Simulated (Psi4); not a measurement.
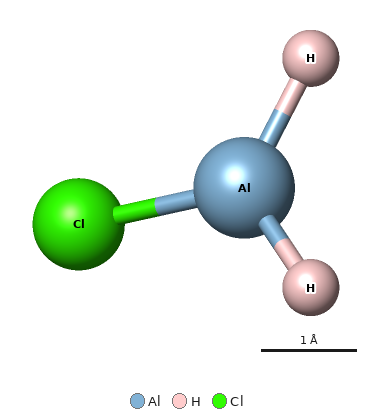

The structure as given in the input (ball-and-stick view, seen at a tilt). Sticks mark near contacts. Bond lengths as drawn: Al–Cl 2.01 Å and Al–H 1.54 Å.

# Property calculation of AlH2Cl

- system: AlH2Cl
- method: PBE0/def2-SV(P), RKS (Psi4 1.11)

The geometry comes from this level: GFN2-xTB.

Output
```
Psi4 1.11 release

   => Loading Basis Set <=

    Name: DEF2-SV(P)
    Role: ORBITAL
    Keyword: BASIS

         ---------------------------------------------------------
                                   SCF
                              RKS Reference
                        1 Threads,   1525 MiB Core
         ---------------------------------------------------------

  ==> Geometry <==

    Molecular point group: c1
    Full point group: C1

    Geometry (in Angstrom), charge = 0, multiplicity = 1:

       Center              X                  Y                   Z               Mass
    ------------   -----------------  -----------------  -----------------  -----------------
         AL           0.552902476622     0.922029357717    -0.005766588400    26.981538530000
         H            2.090142476622     0.948599357717     0.009743411600     1.007825032230
         H           -0.147967523378     2.290539357717    -0.023066588400     1.007825032230
         CL          -0.482587523378    -0.804780642283     0.004833411600    34.968852682000

  Running in c1 symmetry.

  Rotational constants: A =      4.91164  B =      0.24372  C =      0.23220 [cm^-1]
  Rotational constants: A = 147247.39957  B =   7306.51936  C =   6961.10830 [MHz]
  Nuclear repulsion =   73.011449274731433

  Charge       = 0
  Multiplicity = 1
  Electrons    = 32
  Nalpha       = 16
  Nbeta        = 16

  ==> Algorithm <==

  SCF Algorithm Type is PK.
  DIIS enabled.
  MOM disabled.
  Fractional occupation disabled.
  Guess Type is SAD.
  Energy threshold   = 1.00e-06
  Density threshold  = 1.00e-06
  Integral threshold = 1.00e-12

  ==> Primary Basis <==

  Basis Set: DEF2-SV(P)
    Blend: DEF2-SV(P)
    Number of shells: 20
    Number of basis functions: 40
    Number of Cartesian functions: 42
    Spherical Harmonics?: true
    Max angular momentum: 2

  ==> DFT Potential <==

   => LibXC <=

    Version 7.1.2

   => Composite Functional: PBE0 <=

    PBE0 Hyb-GGA Exchange-Correlation Functional

    Deriv               =              1
    GGA                 =           TRUE
    Meta                =          FALSE

    Exchange Hybrid     =           TRUE
    MP2 Hybrid          =          FALSE

   => Exchange Functionals <=

    0.7500   Perdew, Burke & Ernzerhof

   => Exact (HF) Exchange <=

    0.2500               HF

   => Correlation Functionals <=

    1.0000   Perdew, Burke & Ernzerhof

   => LibXC Density Thresholds  <==

    XC_HYB_GGA_XC_PBEH:  1.00E-15

   => Molecular Quadrature <=

    Radial Scheme          =       TREUTLER
    Pruning Scheme         =           NONE
    Nuclear Scheme         =       TREUTLER

    Blocking Scheme        =         OCTREE
    BS radius alpha        =              1
    Pruning alpha          =              1
    Radial Points          =             99
    Spherical Points       =            590
    Total Points           =         222570
    Total Blocks           =           1683
    Max Points             =            256
    Max Functions          =             39
    Weights Tolerance      =       1.00E-15

  ==> Integral Setup <==

  Using in-core PK algorithm.
   Calculation information:
      Number of atoms:                   4
      Number of AO shells:              20
      Number of primitives:             44
      Number of atomic orbitals:        42
      Number of basis functions:        40

      Integral cutoff                 1.00e-12
      Number of threads:                 1

  Performing in-core PK
  Using 673220 doubles for integral storage.
  We computed 21472 shell quartets total.
  Whereas there are 22155 unique shell quartets.

  ==> DiskJK: Disk-Based J/K Matrices <==

    J tasked:                  Yes
    K tasked:                  Yes
    wK tasked:                  No
    Memory [MiB]:              925
    Schwarz Cutoff:          1E-12

  Cached 100.0% of DFT collocation blocks in 0.214 [GiB].

  Minimum eigenvalue in the overlap matrix is 3.3265219578E-02.
  Reciprocal condition number of the overlap matrix is 9.2625380337E-03.
    Using symmetric orthogonalization.

  ==> Pre-Iterations <==

  SCF Guess: Superposition of Atomic Densities via on-the-fly atomic UHF (no occupation information).

   -------------------------
    Irrep   Nso     Nmo
   -------------------------
     A         40      40
   -------------------------
    Total      40      40
   -------------------------

  ==> Iterations <==

                        Total Energy        Delta E     RMS |[F,P]|

   @RKS iter SAD:  -703.07213867970961   -7.03072e+02   0.00000e+00
   @RKS iter   1:  -703.35386114100118   -2.81722e-01   5.14220e-03 ADIIS/DIIS
   @RKS iter   2:  -703.37268183516085   -1.88207e-02   2.98372e-03 ADIIS/DIIS
   @RKS iter   3:  -703.37924729191286   -6.56546e-03   4.83485e-04 ADIIS/DIIS
   @RKS iter   4:  -703.37949244950221   -2.45158e-04   1.11222e-04 ADIIS/DIIS
   @RKS iter   5:  -703.37950464260632   -1.21931e-05   9.93719e-06 DIIS
   @RKS iter   6:  -703.37950476870344   -1.26097e-07   1.17902e-06 DIIS
   @RKS iter   7:  -703.37950477039885   -1.69541e-09   1.77610e-07 DIIS
  Energy and wave function converged.

  ==> Post-Iterations <==

   Electrons on quadrature grid:
      Ntotal   =   31.9999994267 ; deviation = -5.733e-07

    Orbital Energies [Eh]
    ---------------------

    Doubly Occupied:

       1A   -101.674687     2A    -56.163548     3A     -9.529238
       4A     -7.266245     5A     -7.263111     6A     -7.262017
       7A     -4.203717     8A     -2.740095     9A     -2.734742
      10A     -2.731427    11A     -0.845592    12A     -0.457014
      13A     -0.373961    14A     -0.365610    15A     -0.359553
      16A     -0.309505

    Virtual:

      17A     -0.050887    18A      0.019946    19A      0.072989
      20A      0.106696    21A      0.106957    22A      0.274875
      23A      0.299864    24A      0.305405    25A      0.399925
      26A      0.403511    27A      0.436706    28A      0.491489
      29A      0.507771    30A      0.628391    31A      0.707190
      32A      0.785329    33A      0.788437    34A      0.810081
      35A      0.841449    36A      0.932369    37A      0.978274
      38A      0.993499    39A      1.079830    40A      1.366382

    Final Occupation by Irrep:
              A
    DOCC [    16 ]
    NA   [    16 ]
    NB   [    16 ]

  @RKS Final Energy:  -703.37950477039885

   => Energetics <=

    Nuclear Repulsion Energy =             73.0114492747314330
    One-Electron Energy =               -1118.8757601717134094
    Two-Electron Energy =                 378.3030033974268918
    DFT Exchange-Correlation Energy =     -35.8181972708438039
    Empirical Dispersion Energy =           0.0000000000000000
    VV10 Nonlocal Energy =                  0.0000000000000000
    Total Energy =                       -703.3795047703989667

Computation Completed

Properties will be evaluated at   0.000000,   0.000000,   0.000000 [a0]

Properties computed using the SCF density matrix

 Multipole Moments:

 ------------------------------------------------------------------------------------
     Multipole            Electronic (a.u.)      Nuclear  (a.u.)        Total (a.u.)
 ------------------------------------------------------------------------------------

 L = 1.  Multiply by 2.5417464519 to convert [e a0] to [Debye]
 Dipole X            :         -1.6485912            1.7497338            0.1011426
 Dipole Y            :         -2.7497658            2.9182085            0.1684428
 Dipole Z            :          0.0061369           -0.0115667           -0.0054298
 Magnitude           :                                                    0.1965509

 ------------------------------------------------------------------------------------

	total time  =          4 seconds =       0.07 minutes

Properties will be evaluated at   0.000000,   0.000000,   0.000000 [a0]

Properties computed using the PBE0 density matrix

 Multipole Moments:

 ------------------------------------------------------------------------------------
     Multipole            Electronic (a.u.)      Nuclear  (a.u.)        Total (a.u.)
 ------------------------------------------------------------------------------------

 L = 1.  Multiply by 2.5417464519 to convert [e a0] to [Debye]
 Dipole X            :         -1.6485912            1.7497338            0.1011426
 Dipole Y            :         -2.7497658            2.9182085            0.1684428
 Dipole Z            :          0.0061369           -0.0115667           -0.0054298
 Magnitude           :                                                    0.1965509

 L = 2.  Multiply by 1.3450342976 to convert [e a0^2] to [Debye ang]
 Quadrupole XX       :        -65.5671589           44.0092569          -21.5579020
 Quadrupole XY       :        -53.0364554           53.1142082            0.0777528
 Quadrupole XZ       :          0.1600977           -0.2047067           -0.0446090
 Quadrupole YY       :       -122.2100009          100.7348431          -21.4751578
 Quadrupole YZ       :          0.6738742           -0.6386495            0.0352246
 Quadrupole ZZ       :        -17.1269181            0.0052011          -17.1217171
 Traceless XX        :          2.7342004           -4.2405101           -1.5063097
 Traceless YY        :        -53.9086416           52.4850761           -1.4235655
 Traceless ZZ        :         51.1744412          -48.2445660            2.9298752

 ------------------------------------------------------------------------------------
  Mulliken Charges: (a.u.)
   Center  Symbol    Alpha    Beta     Spin     Total
       1    AL     6.24517  6.24517  0.00000  0.50967
       2     H     0.56528  0.56528  0.00000 -0.13056
       3     H     0.56529  0.56529  0.00000 -0.13058
       4    CL     8.62426  8.62426  0.00000 -0.24852

   Total alpha = 16.00000, Total beta = 16.00000, Total charge = -0.00000

  Lowdin Charges: (a.u.)
   Center  Symbol    Alpha    Beta     Spin     Total
       1    AL     6.38162  6.38162  0.00000  0.23677
       2     H     0.55956  0.55956  0.00000 -0.11913
       3     H     0.55957  0.55957  0.00000 -0.11913
       4    CL     8.49925  8.49925  0.00000  0.00149

  Total alpha = 16.00000, Total beta = 16.00000, Total charge = -0.00000

    Psi4 run time: 0:00:03.39
```

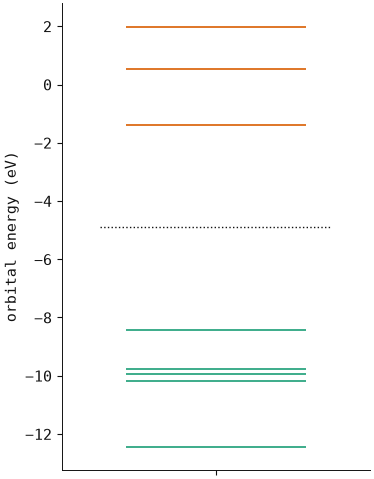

Orbital energies near the frontier; the dotted line parts filled from empty levels, and levels within 0.02 eV of each other stand side by side. Highest filled −8.42 eV, lowest empty −1.38 eV, 7.04 eV apart.

This output came from the following input.

Input (calc.in)
```
memory 1600 mb

molecule {
  0 1
  Al     0.049780     0.082930    -0.002200
  H      1.587020     0.109500     0.013310
  H     -0.651090     1.451440    -0.019500
  Cl    -0.985710    -1.643880     0.008400
  symmetry c1
}

set {
  basis def2-SV(P)
  reference rks
  puream true
  scf_type pk
  dft_radial_points 99
  dft_spherical_points 590
}

energy_value, wavefunction = energy('pbe0', return_wfn=True)
oeprop(wavefunction, 'DIPOLE', 'QUADRUPOLE', 'MULLIKEN_CHARGES', 'LOWDIN_CHARGES', title='PBE0')
```

Command:
```bash
psi4 -i calc.in -o calc.out -n 1
```

Key numbers

- outcome: converged
- total energy: −703.379505 hartree
- basis functions: 40
- HOMO: −8.42 eV
- LUMO: −1.38 eV
- dipole moment: 0.50 D
- hardware: 1 thread of Intel Xeon @ 2.90GHz (Ice Lake), 16 GiB of memory available, shared host
- wall time: 4.8 s
- peak memory: 0.44 GiB
